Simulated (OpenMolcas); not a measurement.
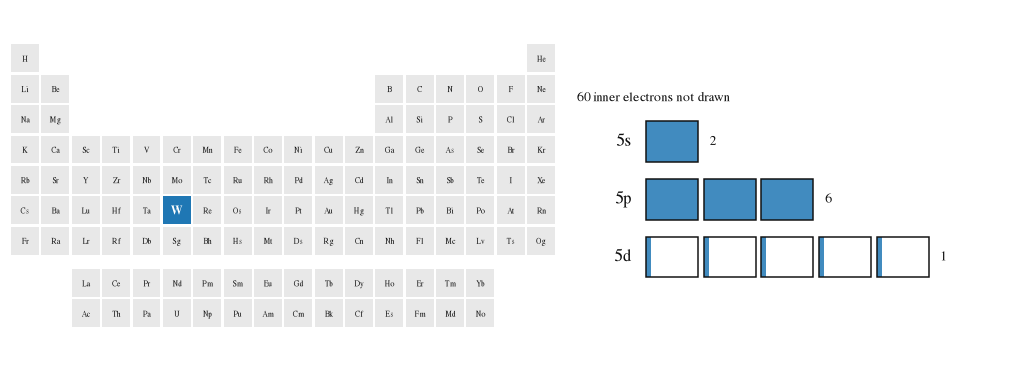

*Left, the place of tungsten in the periodic table; right, the outer shells of the leading configuration of the lowest level: a box for each of the 2l + 1 orbitals, shaded by the share of the shell that is filled, with the electron count at the right.*

Run report: W⁵⁺ complex, multiconfigurational calculation

- system: W⁵⁺ with 6 ligands (H2O; octahedron, 1.98 Å), with no charges around it.
- method: state-averaged CASSCF, active space 1 electron in the shell 5d, basis ANO-RCC-VTZP on the metal and ANO-RCC-VDZP on the ligands, DKH2 scalar Hamiltonian, spin-orbit coupling by RASSI with atomic mean-field integrals (OpenMolcas)

### Input
```
&GATEWAY
Coord
19

W 0.0 0.0 0.0
O 1.980000 0.000000 0.000000
H 2.556978 0.779741 0.000000
H 2.556978 -0.779741 0.000000
O 0.000000 1.980000 0.000000
H 0.000000 2.556978 0.779741
H 0.000000 2.556978 -0.779741
O -1.980000 0.000000 0.000000
H -2.556978 0.779741 0.000000
H -2.556978 -0.779741 0.000000
O 0.000000 -1.980000 0.000000
H 0.000000 -2.556978 0.779741
H 0.000000 -2.556978 -0.779741
O 0.000000 0.000000 1.980000
H 0.779741 0.000000 2.556978
H -0.779741 0.000000 2.556978
O 0.000000 0.000000 -1.980000
H 0.779741 0.000000 -2.556978
H -0.779741 0.000000 -2.556978
Basis=W.ANO-RCC-VTZP,H.ANO-RCC-VDZP,O.ANO-RCC-VDZP
Group=XYZ
NoMove
AngMom=0.0 0.0 0.0
AMFI
RICD
&SEWARD
&RASSCF
FileOrb=start.orb
Symmetry=1
Spin=2
nActEl=1 0 0
Inactive=30 34
Ras2=5 0
CIRoot=5 5 1
SDav=5
CIMx=300
Iter=150 100
PrWF=0.3
OrbListing=Nothing
MaxOrb=1
LevShft=1.0
>>> COPY $Project.JobIph JOB001
&RASSI
NrOfJobIphs=1 5
1 2 3 4 5
IphNames
JOB001
EJob
SpinOrbit
DIPRint=1.0
SOCoupling=1000.0
Subsets=2
Property=9
'ANGMOM' 1 'ANGMOM' 2 'ANGMOM' 3 'MLTPL  1' 1 'MLTPL  1' 2 'MLTPL  1' 3
'AMFI' 1 'AMFI' 2 'AMFI' 3
SOProperty=3
'ANGMOM' 1 'ANGMOM' 2 'ANGMOM' 3
```

The file start.orb holds starting orbitals from an earlier step. A driver script formed the levels outside the program, from RASSI's spin-orbit matrix and the active-space energies, averaged over the components of each term or state.

Launched with:
```bash
OMP_NUM_THREADS=1 MOLCAS_MEM=2457 MOLCAS_PROJECT=a pymolcas a.inp > a.log  # once for each step of the input, in one work folder
```

### Log (extracts)
```
--- SEWARD ---
Basis set label: W.ANO-RCC...8S7P5D3F2G1H.

      Electronic valence basis set:
      ------------------
      Associated Effective Charge  74.000000 au
      Associated Actual Charge     74.000000 au
      Nuclear Model: Point charge

      Shell  nPrim  nBasis  Cartesian Spherical Contaminant
         s      24       8        X
         p      21       7        X
         d      15       5                 X
         f      11       3                 X
         g       4       2                 X
         h       2       1                 X
                  Relativistic Douglas-Kroll-Hess integrals:
                    - DKH order of Hamiltonian: 2
                    - DKH order of Properties : 0
                  Atomic mean-field integrals
--- RASSCF ---
Wave function specifications:
      -----------------------------

      Number of closed shell electrons         128
      Number of electrons in active shells       1
      Max number of holes in RAS1 space          0
      Max nr of electrons in RAS3 space          0
      Number of inactive orbitals               64
      Number of active orbitals                  5
      Number of secondary orbitals             179
      Spin quantum number                      0.5
      State symmetry                             1
Orbital specifications:
      -----------------------

      Symmetry species                           1   2
                                                ag  au
      Frozen orbitals                            0   0
      Inactive orbitals                         30  34
      Active orbitals                            5   0
      RAS1 orbitals                              0   0
      RAS2 orbitals                              5   0
      RAS3 orbitals                              0   0
      Secondary orbitals                        88  91
      Deleted orbitals                           0   0
      Number of basis functions                123 125
      Number of CSFs                             5
      Number of root(s) required                 5
      Iter CI   SX   CI       RASSCF       Energy    max ROT     max BLB   max BLB  Level Ln srch  Step   QN
          iter iter root      energy       change     param      element    value   shift minimum  type update
 Nr of preliminary CI iterations:   1
      Total energies have been shifted. Add               -16000.00 au
        1   1   15    0  -580.17021811    0.00E+00   1.29E-01*  26  35 1 -4.08E-01*  0.86   0.00    SX    NO
        2   1   16    0  -580.95082079   -7.81E-01*  1.03E-01*  26  35 1 -2.85E-01*  0.65   0.00    SX    NO
        3   1   15    0  -581.17844171   -2.28E-01* -4.68E-02   27  33 1  1.31E-01*  0.66   0.00    SX    NO
        4   1   15    0  -581.22603688   -4.76E-02* -2.00E-02   13  38 2 -6.80E-02*  0.70   0.00    SX    NO
        5   1   14    0  -581.23891018   -1.29E-02* -2.39E-02   13  38 2  5.28E-02*  0.70   1.08    QN   YES
        6   1   13    0  -581.24613149   -7.22E-03* -1.27E-02   13  38 2  1.59E-02*  0.71   1.35    QN   YES
        7   1   12    0  -581.24730765   -1.18E-03* -8.07E-03   26  35 1  8.88E-03*  0.71   1.42    QN   YES
        8   1   12    0  -581.24770996   -4.02E-04* -5.00E-03   26  35 1  6.85E-03*  0.71   1.63    LS   YES
        9   1   13    0  -581.24778103   -7.11E-05* -2.47E-03   11  36 2 -5.85E-03*  0.71   1.02    QN   YES
       10   1   11    0  -581.24787856   -9.75E-05* -1.89E-03   11  36 2 -2.33E-03*  0.71   1.77    LS   YES
       11   1   11    0  -581.24790142   -2.29E-05*  4.69E-04   22  60 1 -7.29E-04*  0.71   1.01    QN   YES
       12   1   10    0  -581.24790532   -3.90E-06*  2.93E-04   22  45 1  2.90E-04*  0.71   1.63    LS   YES
       13   1    9    0  -581.24790588   -5.57E-07* -9.58E-05   29  63 2  1.40E-04*  0.71   0.89    QN   YES
       14   1    8    0  -581.24790603   -1.50E-07*  5.03E-05   22  45 1  5.92E-05   0.71   1.22    QN   YES
       15   1    6    0  -581.24790605   -2.04E-08* -2.52E-05   22  45 1  2.63E-05   0.71   1.21    QN   YES
       16   1    5    0  -581.24790605   -2.04E-09  -8.49E-06   31  44 2 -6.94E-06   0.71   1.31    QN   YES
      Convergence after 16 iterations
       17   1    5    0  -581.24790605   -2.69E-10  -8.49E-06   22  60 1  2.30E-06   0.71   1.31    QN   YES
      Natural orbitals and occupation numbers for root  1
      sym 1:   0.000000  -0.000000   1.000000   0.000000   0.000000
      Natural orbitals and occupation numbers for root  2
      sym 1:  -0.000000   1.000000  -0.000000   0.000000   0.000000
      Natural orbitals and occupation numbers for root  3
      sym 1:   1.000000   0.000000   0.000000   0.000000  -0.000000
::    RASSCF root number  1 Total energy: -16581.32575953
::    RASSCF root number  2 Total energy: -16581.32575953
::    RASSCF root number  3 Total energy: -16581.32575953
::    RASSCF root number  4 Total energy: -16581.13112583
::    RASSCF root number  5 Total energy: -16581.13112583
--- RASSI ---
SPIN-FREE ENERGIES:
  (Shifted by EMIN (a.u.) =     -16581.3257595297)

 SF State       Relative EMIN(au)   Rel lowest level(eV)    D:o, cm**(-1)

     1             0.0000000000        0.0000000000              0.0000
     2             0.0000000000        0.0000000000              0.0000
     3             0.0000000000        0.0000000000              0.0000
     4             0.1946336984        5.2962527440          42717.1592
     5             0.1946336984        5.2962527440          42717.1592
     Dipole printing threshold changed to   1.00000000E+00
Eigenvalues of complex Hamiltonian:
   -----------------------------------
  (Shifted by EMIN (a.u.) =     -16581.3257595297)

 SO State       Relative EMIN(au)   Rel lowest level(eV)    D:o, cm**(-1)

     1            -0.0075624934        0.0000000004              0.0000
     2            -0.0075624934        0.0000000000              0.0000
     3            -0.0075624934        0.0000000004              0.0000
     4            -0.0075624934        0.0000000000              0.0000
     5             0.0124641250        0.5449520496           4395.3347
     6             0.0124641250        0.5449520496           4395.3347
     7             0.1959641293        5.5382415410          44668.9305
     8             0.1959641293        5.5382415415          44668.9305
     9             0.1959641293        5.5382415410          44668.9305
    10             0.1959641293        5.5382415415          44668.9305
Weights of the five most important spin-orbit-free states for each spin-orbit state.

 SO State  Total energy (au)           Spin-free states, spin, and weights
 -------------------------------------------------------------------------------------------------------
    1        -0.007562       3 0.5  0.5613    1 0.5  0.2688    2 0.5  0.1634    5 0.5  0.0036    4 0.5  0.0030
    2        -0.007562       2 0.5  0.4978    1 0.5  0.3911    3 0.5  0.1046    4 0.5  0.0036    5 0.5  0.0030
    3        -0.007562       3 0.5  0.5577    1 0.5  0.2712    2 0.5  0.1645    5 0.5  0.0036    4 0.5  0.0030
    4        -0.007562       2 0.5  0.4989    1 0.5  0.3935    3 0.5  0.1011    4 0.5  0.0036    5 0.5  0.0030
    5         0.012464       2 0.5  0.3333    1 0.5  0.3333    3 0.5  0.3333    4 0.5  0.0000    5 0.5  0.0000
    6         0.012464       2 0.5  0.3333    1 0.5  0.3333    3 0.5  0.3333    4 0.5  0.0000    5 0.5  0.0000
    7         0.195964       5 0.5  0.5125    4 0.5  0.4809    3 0.5  0.0038    1 0.5  0.0019    2 0.5  0.0008
    8         0.195964       4 0.5  0.5125    5 0.5  0.4810    2 0.5  0.0036    1 0.5  0.0024    3 0.5  0.0005
    9         0.195964       5 0.5  0.5125    4 0.5  0.4810    3 0.5  0.0038    1 0.5  0.0019    2 0.5  0.0008
   10         0.195964       4 0.5  0.5125    5 0.5  0.4809    2 0.5  0.0036    1 0.5  0.0024    3 0.5  0.0005
 -------------------------------------------------------------------------------------------------------
```

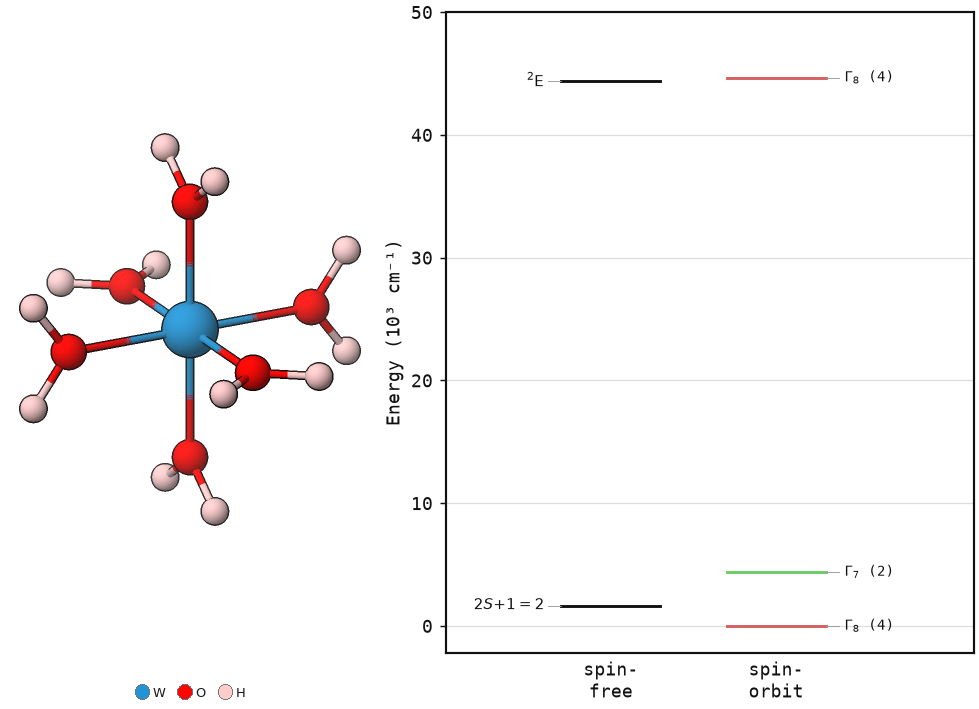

*W⁵⁺ (5d) with 6 ligands, H₂O, at 1.98 Å (arrangement: octahedron, Th), and its levels. Labels give the representation in O, Td, D4 or D3 as the site allows (double group for half-integer spin) where it could be assigned and, in brackets, the degeneracy; spin-free states, where drawn, share the zero of the spin-orbit levels.*

The ground level is Γ₈, 4-fold degenerate, 100 % from states of spin multiplicity 2. The next level lies at 4,400 cm⁻¹ (Γ₇). A ligand-field fit to the spin-free states gives |10Dq| = 42,700 cm⁻¹. The active orbitals hold 71 to 84 % metal character (Löwdin), and the Mulliken charge of the metal is +3.65.

### Results in brief

```
                                 quantity                                                                 value
                                  outcome                                                             converged
      energy of the lowest spin-free term                                                  −16581.32576 hartree
    energy of the lowest spin-orbit level                                                  −16581.33332 hartree
largest spread among components of a term                                                              0.0 cm⁻¹
                                 hardware  1 thread of Arm Neoverse N1, 24 GiB of memory available, shared host
                                wall time                                                               1.9 min
                              peak memory                                                              0.65 GiB
```

### Notes

To bear in mind: covalent bonds, ligand orbitals missing from the active space; distances are set from ionic radii, not optimised.
